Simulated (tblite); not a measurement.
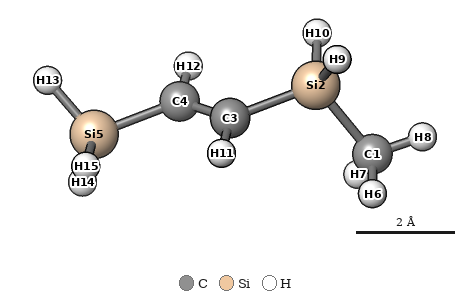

The structure as given in the input (ball-and-stick view, seen at a tilt; atoms are numbered from 1 in the order of the input). Bond lengths as drawn: C–C 1.33 Å, C–H 1.09 Å, C–Si 1.88 to 1.90 Å and H–Si 1.46 to 1.47 Å.

**Molecular dynamics, with input and output: C₃H₁₀Si₂ (part 1 of 2)**

The run: molecular dynamics of C₃H₁₀Si₂. Method and program: GFN2-xTB Langevin dynamics, gas phase (tblite 0.8.0).

It belongs to a series of runs on one base structure; here: constitutional isomer.

Input file
```
{"job": {"kind": "md", "xc": "GFN2-xTB", "basis": "xTB", "temperature": 300, "steps": 2000, "every": 50}, "charge": 0, "multiplicity": 1}
C     -2.687703    -0.153971    -0.467429
Si    -1.495633     0.498321     0.861005
C      0.262003     0.480098     0.180218
C      1.253212    -0.292420     0.621900
Si     3.005751    -0.329682    -0.061639
H     -2.651379     0.455258    -1.366190
H     -2.442052    -1.173350    -0.752024
H     -3.712411    -0.150328    -0.107639
H     -1.858786     1.879346     1.211927
H     -1.571948    -0.354081     2.054252
H      0.477258     1.157433    -0.640516
H      1.036858    -0.969568     1.442158
H      3.954023    -0.372103     1.055253
H      3.181592    -1.529003    -0.887544
H      3.244800     0.862037    -0.877886
```

The first line tells a small driver script what to run in tblite; the rest is the geometry in Å.

Launch command:
```bash
OMP_NUM_THREADS=1 python <driver script> task.json out
```

What the program printed
```
t/fs     T/K      E/eV
    0.0   239.3   -406.16738
   25.0   148.1   -405.82504
   50.0   171.3   -405.82407
   75.0   206.7   -405.73840
  100.0   283.8   -405.69228
  125.0   275.6   -405.61843
  150.0   234.7   -405.61175
  175.0   219.0   -405.73571
  200.0   214.6   -405.65945
  225.0   260.0   -405.68136
  250.0   187.9   -405.69314
  275.0   227.4   -405.73154
  300.0   219.1   -405.68398
  325.0   319.9   -405.79570
  350.0   325.1   -405.74241
  375.0   321.2   -405.73148
  400.0   289.9   -405.61201
  425.0   306.5   -405.68797
  450.0   227.6   -405.49528
  475.0   267.8   -405.74756
  500.0   230.5   -405.62439
  525.0   331.2   -405.65290
  550.0   300.8   -405.69607
  575.0   260.7   -405.68311
  600.0   264.3   -405.83125
  625.0   278.7   -405.78437
  650.0   299.2   -405.75894
  675.0   288.2   -405.71577
  700.0   397.3   -405.80916
  725.0   350.2   -405.62133
  750.0   321.0   -405.52375
  775.0   362.8   -405.54710
  800.0   404.1   -405.76168
  825.0   275.7   -405.52919
  850.0   324.4   -405.55643
  875.0   326.0   -405.61057
  900.0   449.5   -405.71555
  925.0   322.0   -405.53394
  950.0   320.2   -405.50322
  975.0   259.0   -405.50200
 1000.0   285.9   -405.48339
```

Trajectory as extended XYZ (Å, eV, eV/Å), 31 of the 41 frames kept, from step=0 to step=40
```
15
Properties=species:S:1:pos:R:3:forces:R:3 step=0 time_fs=0.0 energy=-406.16738 temperature=239.3
C    -2.6877   -0.1540   -0.4674    0.0051  -0.0014  -0.0014
Si   -1.4956    0.4983    0.8610   -0.0014   0.0014   0.0023
C     0.2620    0.4801    0.1802    0.0027  -0.0016   0.0040
C     1.2532   -0.2924    0.6219   -0.0008  -0.0042   0.0015
Si    3.0058   -0.3297   -0.0616    0.0003  -0.0017  -0.0039
H    -2.6514    0.4553   -1.3662   -0.0050   0.0029  -0.0009
H    -2.4421   -1.1733   -0.7520   -0.0003  -0.0059  -0.0053
H    -3.7124   -0.1503   -0.1076    0.0012   0.0065  -0.0048
H    -1.8588    1.8793    1.2119   -0.0023  -0.0015   0.0014
H    -1.5719   -0.3541    2.0543    0.0028   0.0009   0.0028
H     0.4773    1.1574   -0.6405    0.0006  -0.0007   0.0087
H     1.0369   -0.9696    1.4422    0.0019   0.0048  -0.0005
H     3.9540   -0.3721    1.0553   -0.0035   0.0067  -0.0032
H     3.1816   -1.5290   -0.8875    0.0023  -0.0079   0.0020
H     3.2448    0.8620   -0.8779   -0.0035   0.0017  -0.0027
15
Properties=species:S:1:pos:R:3:forces:R:3 step=1 time_fs=25.0 energy=-405.82504 temperature=148.1
C    -2.7315   -0.1293   -0.4717    0.5340  -2.2438   0.0794
Si   -1.4700    0.4470    0.8412   -1.4124   0.8386   0.6992
C     0.2617    0.5470    0.1970    1.4553  -0.4521   0.0163
C     1.2665   -0.2333    0.6476   -0.7829   0.5692  -0.4926
Si    2.9662   -0.3389   -0.0851    1.3933   0.0667  -0.9136
H    -2.5421    0.4237   -1.3605   -0.4381   0.6971  -0.5524
H    -2.5310   -1.2039   -0.8214   -0.2081   1.1915   0.7099
H    -3.7762   -0.1247   -0.1359    0.5273   0.3392  -0.2667
H    -1.9954    1.8212    1.2451    0.3942  -0.5360  -0.2246
H    -1.5203   -0.3328    2.0924    0.0657  -0.1127  -0.2068
H     0.5581    1.2408   -0.5811   -0.3710   0.0308  -0.1518
H     1.0561   -0.8820    1.4613   -0.2217  -0.5952   0.5603
H     4.0274   -0.3951    0.9683   -0.4582   0.0924  -0.2880
H     3.3023   -1.4789   -1.0305   -0.4429   0.3306   0.6007
H     3.1344    0.8292   -1.0056   -0.0345  -0.2161   0.4307
15
Properties=species:S:1:pos:R:3:forces:R:3 step=3 time_fs=75.0 energy=-405.73840 temperature=206.7
C    -2.8289   -0.0919   -0.5195    0.3439   0.2536   0.2593
Si   -1.5815    0.3514    0.8216   -0.3400   1.2014   1.0883
C     0.1611    0.6742    0.2352   -0.0185   1.4749  -1.4424
C     1.1567   -0.1262    0.5286    0.3765  -2.3455   1.0941
Si    2.8924   -0.3189   -0.1568   -0.6185  -1.0783   0.0580
H    -2.3991    0.2148   -1.4596   -0.4333   0.3115  -0.3715
H    -2.9371   -1.1387   -0.5642    0.0147  -1.3805  -0.1328
H    -3.8333    0.2623   -0.3321    0.1145   0.5280  -0.1911
H    -1.9958    1.6245    1.4894   -0.0396  -0.1385  -0.2701
H    -1.4969   -0.5412    1.9738   -0.0506  -0.4079  -0.0717
H     0.4027    1.5446   -0.4500   -0.4617  -0.8942   0.7848
H     0.8747   -1.0229    1.1781    0.3804   1.0602  -0.5886
H     3.8918   -0.1776    0.8685    0.3300  -0.0554   0.3285
H     2.8954   -1.6793   -0.8194    0.1182   0.5705   0.3803
H     3.0380    0.6579   -1.1610    0.2841   0.9002  -0.9251
15
Properties=species:S:1:pos:R:3:forces:R:3 step=4 time_fs=100.0 energy=-405.69228 temperature=283.8
C    -2.8377   -0.0262   -0.5748   -0.8559   0.9810   0.0818
Si   -1.6122    0.4107    0.8788   -0.9559   0.4034  -1.2585
C     0.1225    0.6939    0.1955   -0.7731   0.7582  -0.6403
C     1.0481   -0.1999    0.4285    1.6134  -1.5622   1.0118
Si    2.8667   -0.2725   -0.1701    0.6201  -0.6831   0.1850
H    -2.4115    0.2298   -1.5599   -0.3696  -0.1967   0.4964
H    -3.1693   -1.0564   -0.5692    0.5097  -0.2822  -0.0878
H    -3.8340    0.5011   -0.4659    1.2577  -0.0882  -0.1655
H    -2.1597    1.5528    1.6120    0.1173   0.0718   0.0741
H    -1.6692   -0.8176    1.6042    0.2110  -0.5829   0.7468
H     0.3819    1.4640   -0.5283   -0.3973   0.1317   0.1263
H     0.7860   -0.9703    1.1939    0.4028   0.3548  -0.6908
H     3.7742    0.1384    0.9662   -0.4934   0.1088  -0.4972
H     3.3161   -1.7416   -0.3206   -0.5176   0.9179  -0.1009
H     3.2175    0.4768   -1.4376   -0.3693  -0.3322   0.7188
15
Properties=species:S:1:pos:R:3:forces:R:3 step=5 time_fs=125.0 energy=-405.61843 temperature=275.6
C    -2.8558    0.0826   -0.4932   -1.5158  -0.5217   0.1838
Si   -1.6664    0.4415    0.9102    1.3262  -0.8858   0.7447
C     0.0437    0.5427    0.0938   -0.4482   0.3091   0.3119
C     1.0834   -0.2308    0.3371   -0.6395  -0.3496   0.6146
Si    2.8630   -0.2285   -0.1441   -0.2666   2.6146  -1.3902
H    -2.4114    0.1886   -1.4719    0.0427  -0.1155  -0.0691
H    -3.3300   -0.9174   -0.3868    0.7134   0.3527  -0.2234
H    -3.7415    0.7169   -0.4529    0.1612   0.3721  -0.0826
H    -1.7227    1.6941    1.6941   -0.3586  -0.1860  -0.1329
H    -1.5336   -0.7829    1.8525   -0.3249   0.8672  -0.5156
H     0.2176    1.3809   -0.5165    0.0665   1.0202  -0.9249
H     0.8041   -1.0018    1.0122    0.1721  -1.0027   0.6312
H     3.6152    0.6893    0.7071    0.1436  -0.1097   0.1910
H     3.2219   -1.5648   -0.0886    0.7962  -1.7779  -0.0253
H     2.9075    0.4503   -1.5183    0.1315  -0.5870   0.6869
15
Properties=species:S:1:pos:R:3:forces:R:3 step=7 time_fs=175.0 energy=-405.73571 temperature=219.0
C    -2.9508    0.1299   -0.4972   -0.4124   0.5189  -0.2180
Si   -1.6894    0.4367    0.9200   -0.0235  -0.9054  -0.4087
C     0.0141    0.3993    0.1473    1.5767   0.4991  -0.9808
C     1.0726   -0.3878    0.4533   -2.2859  -0.1650   0.6702
Si    2.7970   -0.1493   -0.2023    0.1867   0.1484  -0.5798
H    -2.5300    0.2620   -1.4947    0.2036   0.2134   0.1802
H    -3.3410   -0.8872   -0.5214   -0.0778   0.1655   0.3426
H    -3.7969    0.8409   -0.4344    0.3316  -0.5245   0.0155
H    -1.8195    1.7550    1.5892   -0.1482  -0.4138  -0.0229
H    -1.6927   -0.8738    1.6566   -0.1709   0.6532   0.2064
H     0.2187    1.1574   -0.6504   -0.2342  -0.3919   0.6902
H     0.7498   -1.1688    1.1763    0.9069   0.3621  -0.3130
H     3.2682    1.1202    0.4510    0.0097  -0.4975  -0.3594
H     3.6410   -1.3192    0.1925   -0.2347   0.4715  -0.2607
H     2.6097    0.0320   -1.7239    0.3725  -0.1340   1.0381
15
Properties=species:S:1:pos:R:3:forces:R:3 step=8 time_fs=200.0 energy=-405.65945 temperature=214.6
C    -2.9640    0.1943   -0.5527   -0.4014  -1.4937  -1.4734
Si   -1.7519    0.3347    0.8448    1.1129   1.1036   0.9135
C     0.0399    0.3458    0.1671    0.4370  -0.4312   0.5225
C     1.0804   -0.4311    0.5225   -1.7468  -0.2151   0.2858
Si    2.7550   -0.1228   -0.2103    0.3325   0.0003  -0.2218
H    -2.6241    0.4674   -1.5573    0.4069   0.1744   0.3536
H    -3.2478   -0.8687   -0.6877   -0.0782   0.4163   0.1837
H    -3.8636    0.7499   -0.4175   -0.5621   0.2803   0.4034
H    -1.9845    1.7291    1.3591    0.1737  -0.3039  -0.0690
H    -1.9128   -0.4938    2.0866    0.0376  -0.0008  -0.7010
H     0.3903    1.1194   -0.4902   -0.6796   0.6222  -0.3212
H     0.8176   -1.2823    1.1671    0.5879   0.2823  -0.1370
H     3.3965    1.1375    0.0920    0.0532   0.3145   0.5431
H     3.4885   -1.2962    0.1199    0.6908  -0.6536   0.3801
H     2.8438   -0.0541   -1.6496   -0.3643  -0.0956  -0.6623
15
Properties=species:S:1:pos:R:3:forces:R:3 step=9 time_fs=225.0 energy=-405.68136 temperature=260.0
C    -3.0520    0.1568   -0.6807    1.0816  -0.0740  -0.2458
Si   -1.7438    0.3057    0.7683   -1.2695   0.4603  -0.7399
C     0.0039    0.2655    0.1757    0.5270   0.1484  -0.8592
C     1.0713   -0.4218    0.5308    0.8756  -0.6109   0.2090
Si    2.8011   -0.1175   -0.2550   -0.2142  -1.2574   0.4295
H    -2.6741    0.7785   -1.4792    0.3645   0.2251  -0.3718
H    -3.2129   -0.8180   -1.1626    0.0734   0.1992   0.6440
H    -3.9895    0.6202   -0.4668   -0.6220  -0.1098   0.5618
H    -1.9027    1.6800    1.2957   -0.0772  -0.1498   0.0629
H    -1.9777   -0.7149    1.7399   -0.1378  -0.5209   0.5691
H     0.2677    0.8938   -0.6424   -0.4799   0.9367  -0.7223
H     0.9327   -1.1263    1.3189    0.2569  -0.5353   0.5588
H     3.2339    1.0428    0.4631    0.2243   0.8636   0.0067
H     3.9187   -1.0880    0.1149   -0.8075   0.2697  -0.3345
H     2.5580   -0.1062   -1.7093    0.2049   0.1552   0.2316
15
Properties=species:S:1:pos:R:3:forces:R:3 step=11 time_fs=275.0 energy=-405.73154 temperature=227.4
C    -3.0529    0.0474   -0.7889   -0.3591   1.3049  -0.5493
Si   -1.7769    0.1572    0.6061   -0.1557  -0.8446  -0.3485
C    -0.0424    0.2776   -0.0555    1.4511   0.4577  -0.5684
C     1.0359   -0.2905    0.4968   -0.6536  -0.6178   0.7371
Si    2.7675   -0.0199   -0.1544    0.2832   0.4055   0.5591
H    -3.0631    1.0502   -1.3099    0.3747  -0.9963   0.2586
H    -2.7960   -0.7091   -1.5192   -0.3627  -0.0793  -0.0347
H    -4.0970   -0.0016   -0.4602    0.4111  -0.6181   0.0588
H    -2.0532    1.4333    1.0981   -0.3030   1.7825   0.8825
H    -1.8604   -0.7329    1.7690   -0.0235  -0.2772  -0.2322
H     0.2730    0.9768   -0.8660   -0.9691  -0.4324   0.3956
H     0.8594   -0.9884    1.3420    0.2599   0.4390  -0.5182
H     3.5046    1.0307    0.6432   -0.4153  -0.3648  -0.5138
H     3.5081   -1.2461    0.0019    0.3040  -0.4435   0.0622
H     2.5819    0.2072   -1.5787    0.1579   0.2844  -0.1886
15
Properties=species:S:1:pos:R:3:forces:R:3 step=12 time_fs=300.0 energy=-405.68398 temperature=219.1
C    -3.0033   -0.0917   -0.8442   -0.3927  -1.0806   0.0327
Si   -1.7534    0.2103    0.6023   -1.5186   1.0388  -0.1185
C    -0.0627    0.3294   -0.1434    1.1908   0.3808   0.3576
C     1.0483   -0.1192    0.4483   -0.5507  -0.5632   1.0305
Si    2.8030   -0.0514   -0.1425    1.1686   0.0345   0.1464
H    -3.1463    0.8069   -1.4072    0.0669   0.3621  -0.4710
H    -2.6662   -0.9160   -1.5456   -0.2723   1.0247   0.8025
H    -4.0340   -0.3847   -0.5096    1.0416   0.1962  -0.0399
H    -2.0366    1.5759    1.3973    0.1942  -1.3146  -0.6998
H    -1.9981   -0.9907    1.3727    0.2439  -0.1836   0.5375
H     0.1604    0.9569   -0.9845   -0.4798  -0.0653  -0.7519
H     0.9308   -0.5630    1.4509   -0.0039  -0.1938  -0.4957
H     3.4803    0.8895    0.7544    0.0367   0.1299   0.1060
H     3.6703   -1.2750   -0.0241   -0.6602   0.3071  -0.1537
H     2.8821    0.5279   -1.4722   -0.0645  -0.0731  -0.2827
15
Properties=species:S:1:pos:R:3:forces:R:3 step=13 time_fs=325.0 energy=-405.79570 temperature=319.9
C    -2.9667   -0.1375   -0.8284   -0.9295  -0.5441   1.1199
Si   -1.7837    0.2862    0.5635    2.0886  -1.9027  -0.5661
C     0.0033    0.4020   -0.1615   -0.3719  -0.4038   0.4241
C     1.0431   -0.0783    0.5207    0.5319   0.6257  -0.2784
Si    2.8455   -0.1010   -0.1530   -1.0000  -0.3966  -0.0055
H    -2.9802    0.6224   -1.5700   -0.2931   0.5012  -0.4999
H    -2.7168   -1.0679   -1.2799    0.4037  -0.6010  -0.4855
H    -3.9711   -0.3234   -0.3950    0.3953   0.4966  -0.4259
H    -2.2022    1.3940    1.2871   -0.5648   1.5950   0.9111
H    -1.5027   -0.8446    1.5337   -0.5196   0.3857  -0.3379
H     0.2374    0.6840   -1.1690   -0.3670   0.3519  -0.4016
H     0.8434   -0.3786    1.5386    0.2577  -0.1782   0.1337
H     3.6886    0.7309    0.7032    0.0796  -0.0863   0.0025
H     3.0911   -1.5584   -0.1306    0.3345   0.2318   0.0022
H     2.9243    0.3725   -1.5616   -0.0453  -0.0754   0.4072
15
Properties=species:S:1:pos:R:3:forces:R:3 step=15 time_fs=375.0 energy=-405.73148 temperature=321.2
C    -2.9688   -0.1821   -0.5991    1.6545  -0.8182  -0.5575
Si   -1.7663    0.3911    0.7498    0.5027  -0.1058   0.2084
C    -0.0026    0.2732   -0.0634   -0.9870   0.1334  -0.2553
C     1.1375   -0.0737    0.5270    0.4223   0.4914  -0.6164
Si    2.9391   -0.0619   -0.2264   -0.7230  -0.2623   1.1862
H    -2.4436    0.1816   -1.5141   -1.0016  -0.5532   0.2605
H    -3.1062   -1.2786   -0.6281    0.5423   0.4753  -0.1805
H    -3.9510    0.1696   -0.5355   -1.1236   0.9719   0.0187
H    -2.1102    1.7837    1.1439    0.1922  -0.2694  -0.0943
H    -1.9009   -0.5027    1.9184    0.1383   0.1526  -0.0627
H    -0.0426    0.4961   -1.1379    0.3063  -0.0749   0.2990
H     1.0072   -0.2359    1.5838    0.5137  -0.2618   0.3107
H     3.6280    1.1042    0.3728   -0.0503  -0.3034   0.2839
H     3.4875   -1.4184    0.1056   -0.1008   0.5968  -0.1259
H     3.1686    0.2592   -1.6093   -0.2860  -0.1724  -0.6750
15
Properties=species:S:1:pos:R:3:forces:R:3 step=16 time_fs=400.0 energy=-405.61201 temperature=289.9
C    -2.9422   -0.2644   -0.5638   -1.8176   0.8148   3.3232
Si   -1.7136    0.3864    0.7815    0.2352  -0.7482  -0.1037
C    -0.0053    0.2722    0.0181    0.3982   0.2167  -0.3535
C     1.1743   -0.0652    0.5429   -1.2283   0.1993   1.1324
Si    2.9211   -0.0063   -0.1245   -0.4224  -0.5741  -0.5044
H    -2.5633   -0.2456   -1.5331    0.1812   0.0344  -1.2802
H    -3.2966   -1.2498   -0.2381    0.3701   0.0296  -0.5193
H    -3.8857    0.3730   -0.3891    1.3143  -0.6997  -0.9162
H    -2.0113    1.7078    1.2546   -0.2137   0.8790  -0.1475
H    -1.6471   -0.2740    2.0887   -0.1534  -0.4772  -0.0224
H    -0.0063    0.5976   -0.9927    0.0696   0.1008  -1.0785
H     1.0061   -0.2418    1.6045    0.7758  -0.4327   0.1542
H     3.3426    1.3398    0.2000    0.2713   0.3757  -0.2037
H     3.7694   -0.9288    0.6354   -0.0036  -0.0626  -0.0879
H     2.8283   -0.4251   -1.5686    0.2234   0.3441   0.6075
15
Properties=species:S:1:pos:R:3:forces:R:3 step=17 time_fs=425.0 energy=-405.68797 temperature=306.5
C    -2.9872   -0.3029   -0.3816   -0.3468   1.1655  -0.0177
Si   -1.6672    0.3702    0.8016   -0.3036   0.7478  -0.7959
C     0.0700    0.3571    0.0298   -1.5095   0.4964   0.0616
C     1.1054   -0.0651    0.7142    0.5836  -0.4871   0.2574
Si    2.8130    0.0308   -0.0533    0.8173   0.4267  -0.1363
H    -2.5231   -0.3426   -1.3469   -0.2181  -0.3019  -0.5972
H    -3.4063   -1.2418   -0.0971    0.0225  -0.6125  -0.0010
H    -3.8416    0.3978   -0.4398    0.5046  -0.3142  -0.0546
H    -1.8769    1.8437    0.8647   -0.0564  -0.2434   0.3018
H    -2.0043   -0.3823    1.9864    0.4087  -0.0519   0.6320
H     0.2510    0.8943   -0.8787   -0.1929   0.0673  -0.5656
H     0.7956   -0.5210    1.6407    0.8540  -0.3031   0.3486
H     3.2776    1.4499   -0.2981   -0.3564  -0.6021   0.2505
H     3.7658   -0.6786    0.7846    0.1358  -0.0105   0.2918
H     2.9766   -0.6229   -1.3637   -0.3427   0.0229   0.0248
15
Properties=species:S:1:pos:R:3:forces:R:3 step=19 time_fs=475.0 energy=-405.74756 temperature=267.8
C    -3.0803   -0.3261   -0.3266   -0.1989   1.3556   1.4132
Si   -1.7670    0.5101    0.8539    0.2774  -0.3879  -1.6226
C    -0.0385    0.4643    0.0609    0.2191  -0.2262  -0.3662
C     1.0480    0.1088    0.7328    0.9234  -0.2859   0.0529
Si    2.8039    0.1002   -0.0538   -0.2949  -0.2856   0.8266
H    -2.9362   -0.2486   -1.3779    0.4973  -0.1815  -0.5820
H    -3.2306   -1.3626   -0.0086   -0.3019   0.4774  -0.2826
H    -3.9590    0.3381   -0.1406    0.1537  -1.0811  -0.0133
H    -1.8318    1.9611    0.9861   -0.4804   0.2177   0.2410
H    -1.9294   -0.2754    2.0586    0.1535   0.0254   0.4407
H     0.2035    0.7431   -0.9735   -0.7845   0.0395   0.2364
H     0.9265   -0.1966    1.7667    0.1682  -0.0309  -0.0062
H     3.1001    1.4554   -0.4765    0.0170   0.2234  -0.2442
H     3.8030   -0.2622    0.9687   -0.1423   0.0408   0.0019
H     2.9902   -0.8920   -1.1159   -0.2067   0.0993  -0.0955
15
Properties=species:S:1:pos:R:3:forces:R:3 step=20 time_fs=500.0 energy=-405.62439 temperature=230.5
C    -3.1336   -0.1708   -0.2893   -0.6049   0.3187  -1.2897
Si   -1.8646    0.6228    0.7982    0.7088   0.9508   1.0715
C    -0.1258    0.3536    0.0699    0.8166   0.0829   0.8473
C     1.0657    0.1665    0.6712   -1.0021   0.0503   0.0744
Si    2.7981    0.0851   -0.0472    0.1730   0.3862  -0.1590
H    -2.7025    0.1039   -1.2690   -0.4136  -0.5574  -0.0735
H    -3.1784   -1.2622   -0.2198   -0.4640   0.5053  -0.0972
H    -4.1179    0.3798   -0.2950    0.8607  -1.1524   0.3583
H    -2.4260    2.0268    0.7469    0.6438  -0.2838   0.1142
H    -1.7324    0.2412    2.2101   -0.1719  -0.0911  -0.0305
H    -0.0189    0.4489   -0.9729   -0.2908   0.2329  -1.3292
H     1.0499    0.0090    1.7322   -0.0885   0.0817   0.5837
H     3.1693    1.2653   -0.8863   -0.1052  -0.1353   0.5494
H     3.6681   -0.1944    1.1256   -0.1101   0.1753  -0.4281
H     2.8616   -0.9568   -1.0438    0.0481  -0.5641  -0.1916
```

Time and hardware: the tblite run behind this (15 atoms in its input) took 34 s on one thread of Intel Xeon at 2.5 GHz, with a peak memory of 0.18 GiB. The host was shared, so the time is rough.
